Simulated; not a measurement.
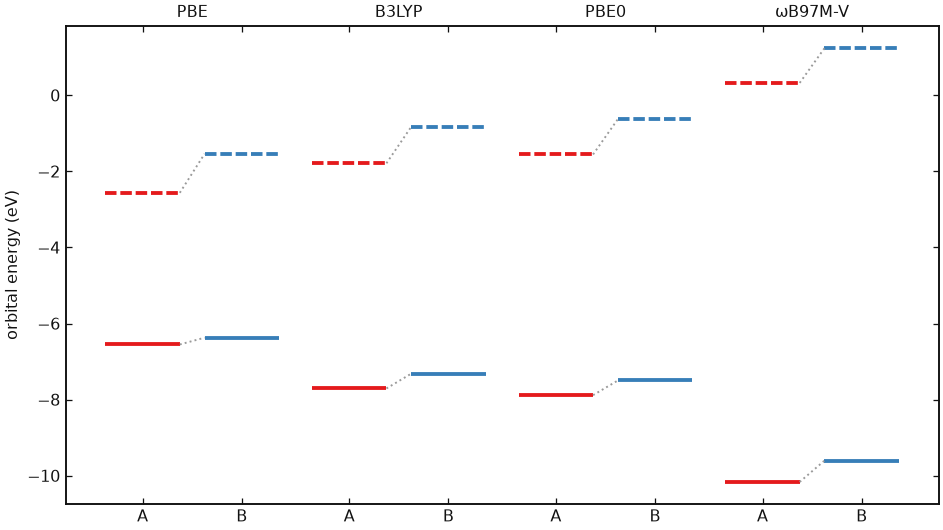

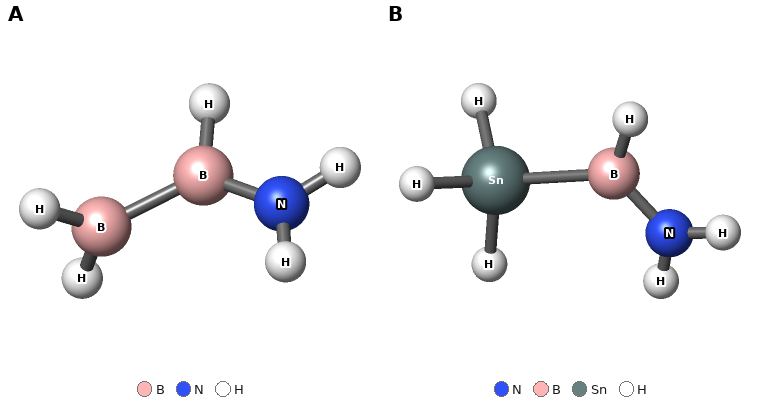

One change: A, B₂NH₅ (SMILES BBN), becomes B, BSnNH₆ (SMILES N[BH][SnH3]). BH₂ on B is replaced by SnH₃. HOMO (solid) and LUMO (dashed) computed in def2-TZVPP at PBE0-D4/def2-TZVP geometries, both minima by their frequencies, gas phase. Empty levels above zero depend strongly on the basis.

What does the change do to HOMO and LUMO?

Answer. PBE: the HOMO rises by 0.18 eV, the LUMO rises by 1.02 eV, and the separation goes from 3.99 to 4.83 eV. B3LYP: the HOMO rises by 0.39 eV, the LUMO rises by 0.96 eV, and the separation goes from 5.92 to 6.49 eV. PBE0: the HOMO rises by 0.39 eV, the LUMO rises by 0.93 eV, and the separation goes from 6.33 to 6.87 eV. ωB97M-V: the HOMO rises by 0.56 eV, the LUMO rises by 0.91 eV, and the separation goes from 10.49 to 10.84 eV.

Do the functionals agree on the effect?

Answer. They agree on the direction for both levels; the HOMO shift lies between 0.18 and 0.56 eV and the LUMO shift between 0.91 and 1.02 eV, while the separations themselves differ by up to 6.5 eV between functionals.

Note: core potentials past krypton; spin-orbit coupling is left out, and with Sn it can shift these values.
